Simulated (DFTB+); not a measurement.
# Energy and gradient calculation of CH₇Ge₂N

CH₇Ge₂N, computed with GFN2-xTB, R-SCC, dispersion built in, COSMO solvent acetone (DFTB+ 25.1).

The geometry comes from this level: GFN2-xTB.

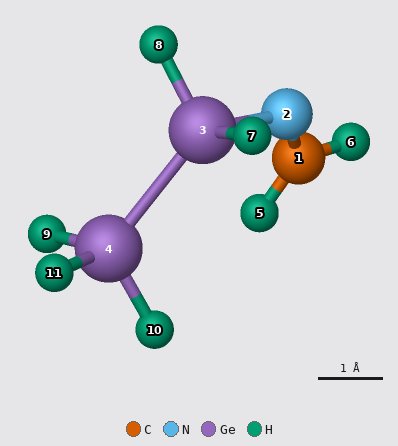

Fig. 1: The structure (ball-and-stick view, seen at a tilt; atoms are numbered from 1 in the order of the input). Sticks mark near contacts. Bond lengths as drawn: C–H 1.09 to 1.10 Å, C–N 1.25 Å, Ge–Ge 2.40 Å, Ge–H 1.50 to 1.51 Å and Ge–N 1.84 Å.

The input (dftb_in.hsd)
```
# GFN2-XTB energy and gradient
Geometry = xyzFormat {
  <<< "geo.xyz"
}

Hamiltonian = xTB {
  Method = "GFN2-xTB"
  Charge = 0
  Solvation = Cosmo {
    Solvent = fromName {
      "acetone"
    }
    RadiiScaling {
      C = 1.1
      N = 1.1
      Ge = 1.1
      H = 1.1
    }
    AngularGrid = 50
    FreeEnergyShift [kcal/mol] = 0.0
    Solver = DomainDecomposition {
      MaxMoment = 10
      Accuracy = 1e-08
    }
  }
}

Analysis {
  PrintForces = Yes
}

Options {
  WriteResultsTag = Yes
}

InputVersion = 25.1
```

File geo.xyz
```
11

C      0.067320     2.046730     0.655010
N      0.676870     1.128460     1.244190
Ge     0.680260    -0.649290     0.778850
Ge    -0.599360    -1.205120    -1.173420
H     -0.556680     1.914260    -0.240290
H      0.141500     3.065320     1.029880
H      2.149520    -0.965650     0.674960
H      0.208970    -1.324670     2.040520
H     -2.085140    -1.151070    -0.958340
H     -0.351990    -0.285350    -2.337030
H     -0.331270    -2.573630    -1.714320
```

Run on 1 thread of Intel Xeon @ 2.50GHz (Skylake/Cascade Lake), 144 GiB of memory available, shared host.

Launch command:
```bash
dftb+ > output.log
```

What the program printed
```
|  DFTB+ development version (commit: a23bfb2)

Reading input file 'dftb_in.hsd'
Parser version: 14

--------------------------------------------------------------------------------

Processed input in HSD format written to 'dftb_pin.hsd'

Starting initialization...
--------------------------------------------------------------------------------
OpenMP threads:              1
Chosen random seed:          1617724553
Current stacksize:           unlimited
Mode:                        Static calculation
Self consistent charges:     Yes
SCC-tolerance:                 0.100000E-04
Max. scc iterations:                    100
Shell resolved Hubbard:      Yes
Spin polarisation:           No
Nr. of up electrons:            12.000000
Nr. of down electrons:          12.000000
Periodic boundaries:         No
Electronic solver:           Relatively robust
Mixer:                       Broyden mixer
Mixing parameter:                  0.200000
Nr. of chrg. vec. in memory:            100
Max. SCC-cycles:                        100
tblite library version:      0.3.0
-> parametrization:          GFN2-xTB
-> repulsion:                Yes
-> dispersion:               Yes
-> halogen bonding:          No
-> electrostatics:           Yes
   -> isotropic:             Yes
   -> anisotropic:           Yes
   -> third-order:           Yes
Electronic temperature:              0.950045E-03 H      0.258520E-01 eV
Initial charges:             Set automatically (system chrg:   0.000E+00)
Included shells:             C:  s, p
                             N:  s, p
                            Ge:  s, p, d
                             H:  s
Solvation:                   conductor like screening model
Dielectric constant:           2.070000E+01
Free energy shift:             0.000000E+00 H      0.000000E+00 eV
Grid points:                   5.500000E+02 total            50 per atom
Solver:                      domain decomposition
SASA model:                  No
Solvated fields rescaled:    Yes
Extra options:
                             Mulliken analysis
                             Force calculation
Force type                   original

--------------------------------------------------------------------------------

***  Geometry step: 0

 iSCC Total electronic   Diff electronic      SCC error
    1   -0.12524242E+02    0.00000000E+00    0.79344295E+00
    2   -0.12570098E+02   -0.12524242E+02    0.52777109E+00
    3   -0.12571534E+02   -0.45856127E-01    0.21827172E+00
    4   -0.12568804E+02   -0.14350626E-02    0.14994612E+00
    5   -0.12565372E+02    0.27290628E-02    0.13226347E+00
    6   -0.12563374E+02    0.34327096E-02    0.43454413E-01
    7   -0.12563504E+02    0.19980796E-02    0.35802138E-01
    8   -0.12563839E+02   -0.13012408E-03    0.15316359E-01
    9   -0.12564010E+02   -0.33539564E-03    0.24420151E-02
   10   -0.12564028E+02   -0.17065118E-03    0.26483838E-02
   11   -0.12564014E+02   -0.17923330E-04    0.61922544E-03
   12   -0.12564010E+02    0.13626858E-04    0.15868572E-03
   13   -0.12564008E+02    0.44641528E-05    0.68598100E-04
   14   -0.12564008E+02    0.16288028E-05    0.27156927E-04
   15   -0.12564008E+02    0.40031995E-06    0.20704302E-04
   16   -0.12564008E+02    0.59538394E-07    0.57148680E-05

Total Energy:                      -12.4491038310 H         -338.7574 eV
Extrapolated to 0K:                -12.4491038310 H         -338.7574 eV
Total Mermin free energy:          -12.4491038310 H         -338.7574 eV
Force related energy:              -12.4491038310 H         -338.7574 eV

Cavity information written to dftbp.cosmo

--------------------------------------------------------------------------------
--------------------------------------------------------------------------------
SCC                                    +       0.23 ( 95.7%)       0.25 ( 96.2%)
--------------------------------------------------------------------------------
Missing                                +       0.01 (  4.3%)       0.01 (  3.8%)
Total                                  =       0.24 (100.0%)       0.26 (100.0%)
--------------------------------------------------------------------------------
```

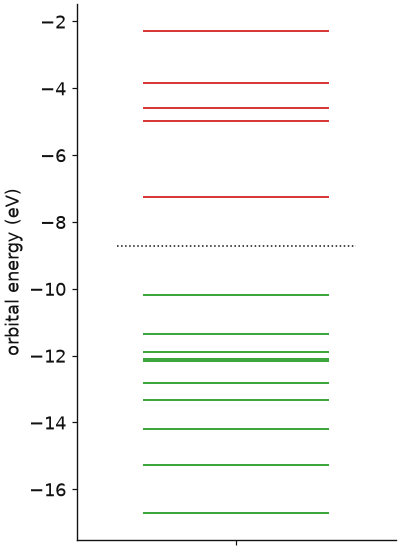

Fig. 2: Orbital energies near the frontier; the dotted line parts filled from empty levels, and levels within 0.02 eV of each other stand side by side. Highest filled −10.18 eV, lowest empty −7.25 eV, 2.93 eV apart.

Key numbers

- outcome: converged
- total energy: −12.449104 hartree
- solvation energy: −0.003538 hartree
- basis functions: 33
- largest force: 0.318 eV/Å
- HOMO: −10.18 eV
- LUMO: −7.25 eV
- dipole moment: 2.45 D
- peak memory: 0.071 GiB

Notes

Settings chosen away from the usual ones: angular_grid.

The DFTB+ run behind this (11 atoms in its input) took 0.32 s on one thread of Intel Xeon Platinum 8259CL (Skylake/Cascade Lake). The machine was shared, so the time is rough.
